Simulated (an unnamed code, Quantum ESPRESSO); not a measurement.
# Conductance against width: a Pt chain with one bond drawn out, part 2 of 5

How fast does transmission decay with width? The series: a Pt chain with one bond drawn out.

Quantum ESPRESSO 7.5; plane-wave DFT, PBE, GBRV ultrasoft pseudopotentials; cross-check by the unnamed code with PAW datasets.

So far. Step 2 (Self-consistent run, 0.3 Å): The run needed 19 iterations to bring the estimated error under 1e-07 Ry; the largest force on any atom, held or free, is 1.17 eV/Å.

### Step 3. The open system, 0.3 Å

Level of this step: transmission by pwcond, lead and junction from one cell; plane-wave DFT, PBE, GBRV ultrasoft pseudopotentials (Quantum ESPRESSO).

prefixt takes both regions from one run: the lead from 0 to bdl, the scattering region from bdl to bds (units of alat). ikind = 1 puts the same lead on both sides. The program's T_tot counts both spins in a run without spin; the tables below give T per spin.

The input, j0.cond.in:

```
&inputcond
  outdir = './out'
  prefixt = 'j0.scf'
  tran_file = 'j0.cond.dat'
  bdl = 0.6400000000
  bds = 4.5200000000
  ikind = 1
  ewind = 4.0
  epsproj = 1e-05
  nz1 = 7
  energy0 = 2.0
  denergy = -0.1
/
1
  0.00000000 0.00000000 1.00000000
41
```

Run with:

```sh
OMP_NUM_THREADS=1 mpirun -n 8 pwcond.x -in j0.cond.in > j0.cond.out
```

Output:

```text
[banner, memory and clock lines left out]
Program PWCOND v.7.5 starts

          URL

     ./out/j0.scf.save/

     IMPORTANT: XC functional enforced from input :
     Exchange-correlation= PBE
                           (   1   4   3   4   0   0   0)
     Any further DFT definition will be discarded
     Please, verify this is what you really want

     negative rho (up, down):  2.509E+00 0.000E+00
     Reading collected, re-writing distributed wavefunctions

===== INPUT FILE containing all the regions =====

     GEOMETRY:

     lattice parameter (alat)  =      14.1729  a.u.
     the volume                =   12868.2303 (a.u.)^3
     the cross section         =     200.8724 (a.u.)^2
     l of the unit cell        =       4.5200 (alat)
     number of atoms/cell      =           14
     number of atomic types    =            1

     crystal axes: (cart. coord. in units of alat)
               a(1) = (  1.0000  0.0000  0.0000 )
               a(2) = (  0.0000  1.0000  0.0000 )
               a(3) = (  0.0000  0.0000  4.5200 )

   Cartesian axes

     site n.     atom                  positions (alat units)
          1        Pt     tau(  1)=(  0.5000  0.5000  4.5200  )
          2        Pt     tau(  2)=(  0.5000  0.5000  0.3200  )
          3        Pt     tau(  3)=(  0.5000  0.5000  0.6400  )
          4        Pt     tau(  4)=(  0.5000  0.5000  0.9600  )
          5        Pt     tau(  5)=(  0.5000  0.5000  1.2800  )
          6        Pt     tau(  6)=(  0.5000  0.5000  1.6000  )
          7        Pt     tau(  7)=(  0.5000  0.5000  1.9200  )
          8        Pt     tau(  8)=(  0.5000  0.5000  2.2800  )
          9        Pt     tau(  9)=(  0.5000  0.5000  2.6000  )
         10        Pt     tau( 10)=(  0.5000  0.5000  2.9200  )
         11        Pt     tau( 11)=(  0.5000  0.5000  3.2400  )
         12        Pt     tau( 12)=(  0.5000  0.5000  3.5600  )
         13        Pt     tau( 13)=(  0.5000  0.5000  3.8800  )
         14        Pt     tau( 14)=(  0.5000  0.5000  4.2000  )

     nr1s                      =           54
     nr2s                      =           54
     nr3s                      =          240
     nr1sx                     =           54
     nr2sx                     =           54
     nr3sx                     =          240
     nr1                       =           60
     nr2                       =           60
     nr3                       =          270
     nr1x                      =           60
     nr2x                      =           60
     nr3x                      =          270

 _______________________________
  Radii of nonlocal spheres:

     type       ibeta     ang. mom.          radius (alat units)
       Pt         1         0                    0.1753
       Pt         2         0                    0.1753
       Pt         3         1                    0.1753
       Pt         4         1                    0.1753
       Pt         5         2                    0.1753
       Pt         6         2                    0.1753
----- General information -----

--- T calc. with identical leads (ikind=1) ---

     nrx                       =           54
     nry                       =           54
     nz1                       =            7

     energy0               =         2.0E+00
     denergy               =        -1.0E-01
     nenergy               =         41
     ecut2d                =         3.4E+01
     ewind                 =         4.0E+00
     epsproj               =         1.0E-05

     number of k_|| points=    1
                       cryst. coord.
        k(    1) = (   0.0000000   0.0000000), wk =   1.0000000
----- Information about left/right lead -----

     nocros                   =           18
     noins                    =           18
     norb                     =           54
     norbf                    =          234
     nrz                      =           34

      iorb      type   ibeta   ang. mom.   m       position (alat)
        1        1       1        0        1   taunew(   1)=(  0.5000  0.5000  0.0000)
        2        1       2        0        1   taunew(   2)=(  0.5000  0.5000  0.0000)
        3        1       3        1        1   taunew(   3)=(  0.5000  0.5000  0.0000)
        4        1       3        1        2   taunew(   4)=(  0.5000  0.5000  0.0000)
        5        1       3        1        3   taunew(   5)=(  0.5000  0.5000  0.0000)
        6        1       4        1        1   taunew(   6)=(  0.5000  0.5000  0.0000)
        7        1       4        1        2   taunew(   7)=(  0.5000  0.5000  0.0000)
        8        1       4        1        3   taunew(   8)=(  0.5000  0.5000  0.0000)
        9        1       5        2        1   taunew(   9)=(  0.5000  0.5000  0.0000)
       10        1       5        2        2   taunew(  10)=(  0.5000  0.5000  0.0000)
       11        1       5        2        3   taunew(  11)=(  0.5000  0.5000  0.0000)
       12        1       5        2        4   taunew(  12)=(  0.5000  0.5000  0.0000)
       13        1       5        2        5   taunew(  13)=(  0.5000  0.5000  0.0000)
       14        1       6        2        1   taunew(  14)=(  0.5000  0.5000  0.0000)
       15        1       6        2        2   taunew(  15)=(  0.5000  0.5000  0.0000)
       16        1       6        2        3   taunew(  16)=(  0.5000  0.5000  0.0000)
       17        1       6        2        4   taunew(  17)=(  0.5000  0.5000  0.0000)
       18        1       6        2        5   taunew(  18)=(  0.5000  0.5000  0.0000)
       19        1       1        0        1   taunew(  19)=(  0.5000  0.5000  0.3200)
       20        1       2        0        1   taunew(  20)=(  0.5000  0.5000  0.3200)
       21        1       3        1        1   taunew(  21)=(  0.5000  0.5000  0.3200)
       22        1       3        1        2   taunew(  22)=(  0.5000  0.5000  0.3200)
       23        1       3        1        3   taunew(  23)=(  0.5000  0.5000  0.3200)
       24        1       4        1        1   taunew(  24)=(  0.5000  0.5000  0.3200)
       25        1       4        1        2   taunew(  25)=(  0.5000  0.5000  0.3200)
       26        1       4        1        3   taunew(  26)=(  0.5000  0.5000  0.3200)
       27        1       5        2        1   taunew(  27)=(  0.5000  0.5000  0.3200)
       28        1       5        2        2   taunew(  28)=(  0.5000  0.5000  0.3200)
       29        1       5        2        3   taunew(  29)=(  0.5000  0.5000  0.3200)
       30        1       5        2        4   taunew(  30)=(  0.5000  0.5000  0.3200)
       31        1       5        2        5   taunew(  31)=(  0.5000  0.5000  0.3200)
[...]
227        1       5        2        3   taunew( 227)=(  0.5000  0.5000  3.8800)
      228        1       5        2        4   taunew( 228)=(  0.5000  0.5000  3.8800)
      229        1       5        2        5   taunew( 229)=(  0.5000  0.5000  3.8800)
      230        1       6        2        1   taunew( 230)=(  0.5000  0.5000  3.8800)
      231        1       6        2        2   taunew( 231)=(  0.5000  0.5000  3.8800)
      232        1       6        2        3   taunew( 232)=(  0.5000  0.5000  3.8800)
      233        1       6        2        4   taunew( 233)=(  0.5000  0.5000  3.8800)
      234        1       6        2        5   taunew( 234)=(  0.5000  0.5000  3.8800)
 ngper, shell number =          545          70
 ngper, n2d =          545         149
---  E-Ef =    2.0000000  k =    0.0000000   0.0000000
---  ie =          1  ik =          1
 Nchannels of the left tip =            1
 Right moving states:
   k1(2pi/a)   k2(2pi/a)   E-Ef (eV)
  -0.2472183   0.0000153   2.0000000
 Left moving states:
   k1(2pi/a)   k2(2pi/a)   E-Ef (eV)
   0.2472183   0.0000153   2.0000000

 to transmit
 Band j to band i transmissions and reflections:
    j         i     |T_ij|^2    |R_ij|^2

    1 -->     1     0.99529     0.00471
   Total T_j, R_j =    0.99529  0.00471

E-Ef(ev), T(x2 spins) =    2.0000000   1.9905741
---  E-Ef =    1.9000000  k =    0.0000000   0.0000000
---  ie =          2  ik =          1
 Nchannels of the left tip =            1
 Right moving states:
   k1(2pi/a)   k2(2pi/a)   E-Ef (eV)
  -0.2537161   0.0000155   1.9000000
 Left moving states:
   k1(2pi/a)   k2(2pi/a)   E-Ef (eV)
   0.2537161   0.0000155   1.9000000

 to transmit
 Band j to band i transmissions and reflections:
    j         i     |T_ij|^2    |R_ij|^2

    1 -->     1     0.99500     0.00500
   Total T_j, R_j =    0.99500  0.00500

E-Ef(ev), T(x2 spins) =    1.9000000   1.9899919
---  E-Ef =    1.8000000  k =    0.0000000   0.0000000
---  ie =          3  ik =          1
 Nchannels of the left tip =            1
 Right moving states:
   k1(2pi/a)   k2(2pi/a)   E-Ef (eV)
  -0.2602721   0.0000158   1.8000000
 Left moving states:
   k1(2pi/a)   k2(2pi/a)   E-Ef (eV)
   0.2602721   0.0000158   1.8000000

 to transmit
 Band j to band i transmissions and reflections:
    j         i     |T_ij|^2    |R_ij|^2

    1 -->     1     0.99471     0.00529
   Total T_j, R_j =    0.99471  0.00529

E-Ef(ev), T(x2 spins) =    1.8000000   1.9894245
[... further energies and points left out ...]
---  E-Ef =   -1.8000000  k =    0.0000000   0.0000000
---  ie =         39  ik =          1
 Nchannels of the left tip =            3
 Right moving states:
   k1(2pi/a)   k2(2pi/a)   E-Ef (eV)
  -0.4274156   0.0000074  -1.8000000
  -0.4574140   0.0000026  -1.8000000
  -0.4574140   0.0000026  -1.8000000
 Left moving states:
   k1(2pi/a)   k2(2pi/a)   E-Ef (eV)
   0.4274156   0.0000074  -1.8000000
   0.4574140   0.0000026  -1.8000000
   0.4574140   0.0000026  -1.8000000

 to transmit
 Band j to band i transmissions and reflections:
    j         i     |T_ij|^2    |R_ij|^2

    1 -->     1     0.90741     0.09259
    1 -->     2     0.00000     0.00000
    1 -->     3     0.00000     0.00000
   Total T_j, R_j =    0.90741  0.09259

    2 -->     1     0.00000     0.00000
    2 -->     2     0.66726     0.01605
    2 -->     3     0.00000     0.31669
   Total T_j, R_j =    0.66726  0.33274

    3 -->     1     0.00000     0.00000
    3 -->     2     0.00000     0.31669
    3 -->     3     0.66726     0.01605
   Total T_j, R_j =    0.66726  0.33274

E-Ef(ev), T(x2 spins) =   -1.8000000   4.4838619
---  E-Ef =   -1.9000000  k =    0.0000000   0.0000000
---  ie =         40  ik =          1
 Nchannels of the left tip =            3
 Right moving states:
   k1(2pi/a)   k2(2pi/a)   E-Ef (eV)
  -0.4352959   0.0000078  -1.9000000
  -0.4724890   0.0000025  -1.9000000
  -0.4724890   0.0000025  -1.9000000
 Left moving states:
   k1(2pi/a)   k2(2pi/a)   E-Ef (eV)
   0.4352959   0.0000078  -1.9000000
   0.4724890   0.0000025  -1.9000000
   0.4724890   0.0000025  -1.9000000

 to transmit
 Band j to band i transmissions and reflections:
    j         i     |T_ij|^2    |R_ij|^2

    1 -->     1     0.90188     0.09812
    1 -->     2     0.00000     0.00000
    1 -->     3     0.00000     0.00000
   Total T_j, R_j =    0.90188  0.09812

    2 -->     1     0.00000     0.00000
    2 -->     2     0.64090     0.01752
    2 -->     3     0.00000     0.34157
   Total T_j, R_j =    0.64090  0.35910

    3 -->     1     0.00000     0.00000
    3 -->     2     0.00000     0.34157
    3 -->     3     0.64090     0.01752
   Total T_j, R_j =    0.64090  0.35910

E-Ef(ev), T(x2 spins) =   -1.9000000   4.3673805
---  E-Ef =   -2.0000000  k =    0.0000000   0.0000000
---  ie =         41  ik =          1
 Nchannels of the left tip =            3
 Right moving states:
   k1(2pi/a)   k2(2pi/a)   E-Ef (eV)
  -0.4430842   0.0000081  -2.0000000
  -0.4878189   0.0000025  -2.0000000
  -0.4878189   0.0000025  -2.0000000
 Left moving states:
   k1(2pi/a)   k2(2pi/a)   E-Ef (eV)
   0.4430842   0.0000081  -2.0000000
   0.4878189   0.0000025  -2.0000000
   0.4878189   0.0000025  -2.0000000

 to transmit
 Band j to band i transmissions and reflections:
    j         i     |T_ij|^2    |R_ij|^2

    1 -->     1     0.89698     0.10302
    1 -->     2     0.00000     0.00000
    1 -->     3     0.00000     0.00000
   Total T_j, R_j =    0.89698  0.10302

    2 -->     1     0.00000     0.00000
    2 -->     2     0.61247     0.01963
    2 -->     3     0.00000     0.36790
   Total T_j, R_j =    0.61247  0.38753

    3 -->     1     0.00000     0.00000
    3 -->     2     0.00000     0.36790
    3 -->     3     0.61247     0.01963
   Total T_j, R_j =    0.61247  0.38753

E-Ef(ev), T(x2 spins) =   -2.0000000   4.2438494
   T_tot     2.00000      0.19906E+01
   T_tot     1.90000      0.19900E+01
   T_tot     1.80000      0.19894E+01
   T_tot     1.70000      0.19889E+01
   T_tot     1.60000      0.19883E+01
   T_tot     1.50000      0.19878E+01
   T_tot     1.40000      0.19873E+01
   T_tot     1.30000      0.19868E+01
   T_tot     1.20000      0.19864E+01
   T_tot     1.10000      0.19860E+01
   T_tot     1.00000      0.19856E+01
   T_tot     0.90000      0.19853E+01
   T_tot     0.80000      0.19851E+01
   T_tot     0.70000      0.39877E+01
   T_tot     0.60000      0.49606E+01
   T_tot     0.50000      0.52408E+01
   T_tot     0.40000      0.53925E+01
   T_tot     0.30000      0.55245E+01
   T_tot     0.20000      0.71652E+01
   T_tot     0.10000      0.74775E+01
   T_tot    -0.00000      0.76138E+01
   T_tot    -0.10000      0.75834E+01
   T_tot    -0.20000      0.74329E+01
   T_tot    -0.30000      0.72258E+01
   T_tot    -0.40000      0.70135E+01
   T_tot    -0.50000      0.92520E+01
   T_tot    -0.60000      0.89687E+01
   T_tot    -0.70000      0.84719E+01
   T_tot    -0.80000      0.79720E+01
   T_tot    -0.90000      0.72421E+01
   T_tot    -1.00000      0.66793E+01
   T_tot    -1.10000      0.63683E+01
   T_tot    -1.20000      0.59698E+01
   T_tot    -1.30000      0.54291E+01
   T_tot    -1.40000      0.52598E+01
   T_tot    -1.50000      0.50061E+01
   T_tot    -1.60000      0.47202E+01
   T_tot    -1.70000      0.45918E+01
   T_tot    -1.80000      0.44839E+01
   T_tot    -1.90000      0.43674E+01
   T_tot    -2.00000      0.42438E+01

Note: The following floating-point exceptions are signalling: IEEE_UNDERFLOW_FLAG IEEE_DENORMAL
Note: The following floating-point exceptions are signalling: IEEE_UNDERFLOW_FLAG IEEE_DENORMAL
Note: The following floating-point exceptions are signalling: IEEE_UNDERFLOW_FLAG IEEE_DENORMAL
Note: The following floating-point exceptions are signalling: IEEE_UNDERFLOW_FLAG IEEE_DENORMAL
Note: The following floating-point exceptions are signalling: IEEE_UNDERFLOW_FLAG IEEE_DENORMAL
Note: The following floating-point exceptions are signalling: IEEE_UNDERFLOW_FLAG IEEE_DENORMAL
Note: The following floating-point exceptions are signalling: IEEE_UNDERFLOW_FLAG IEEE_DENORMAL
Note: The following floating-point exceptions are signalling: IEEE_UNDERFLOW_FLAG IEEE_DENORMAL
```

Read from the output:

```
lead channels at the Fermi level, one spin : 4
transmission at the Fermi level, one spin  : 3.807
conductance                                : 3.807 G₀
```

Per spin. The open channels by energy, zero at the Fermi level:

| energy (eV) | open channels |
| --- | --- |
| -2.000 | 3 |
| -1.500 | 4 |
| -1.000 | 6 |
| -0.500 | 6 |
| 0.000 | 4 |
| 0.500 | 3 |
| 1.000 | 1 |
| 1.500 | 1 |
| 2.000 | 1 |

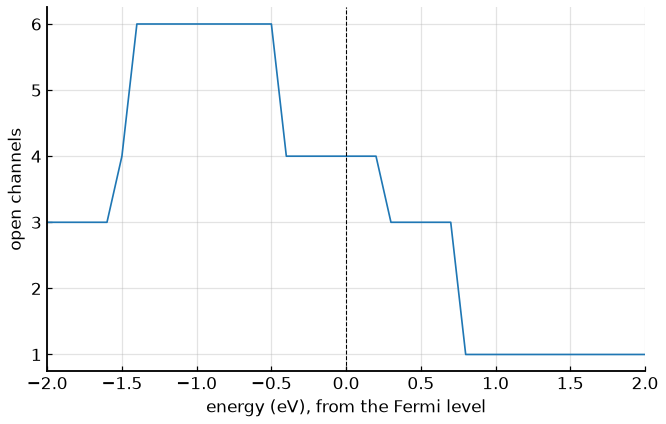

Open channels, plotted against energy.

Per spin. Transmission against energy, zero at the Fermi level:

| energy (eV) | transmission |
| --- | --- |
| -2.00 | 2.12 |
| -1.80 | 2.24 |
| -1.50 | 2.50 |
| -1.30 | 2.71 |
| -1.10 | 3.18 |
| -0.80 | 3.99 |
| -0.60 | 4.48 |
| -0.50 | 4.63 |
| -0.40 | 3.51 |
| -0.10 | 3.79 |
| 0.00 | 3.81 |
| 0.10 | 3.74 |
| 0.40 | 2.70 |
| 0.60 | 2.48 |
| 0.80 | 0.993 |
| 1.10 | 0.993 |
| 1.30 | 0.993 |
| 1.50 | 0.994 |
| 1.80 | 0.995 |
| 2.00 | 0.995 |

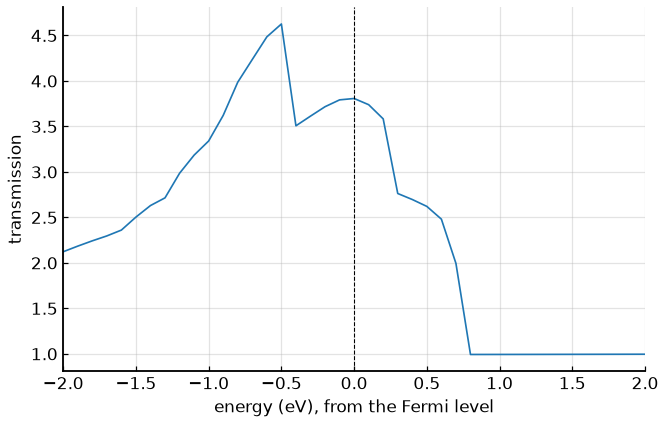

Transmission against energy.

The run is unpolarised; a magnetic state was not tried, may lie lower and would change T.

(Part 2 of 5 ends here.)

[Logs are printed without paths, hosts, clocks, repeated set-up lines and the standing remarks that a program may print on its own settings, such as how far it seeks lower states.]

[Hosts, paths, dates, database ids (printed as entryN), source tags and the programs' standing remarks are cut or masked in the printed files.]

[Maps of the electrostatic potential energy from the unnamed code leave out the sawtooth potential of an applied field or a dipole correction, so their vacuum need not be flat; planar profiles and work functions include it.]
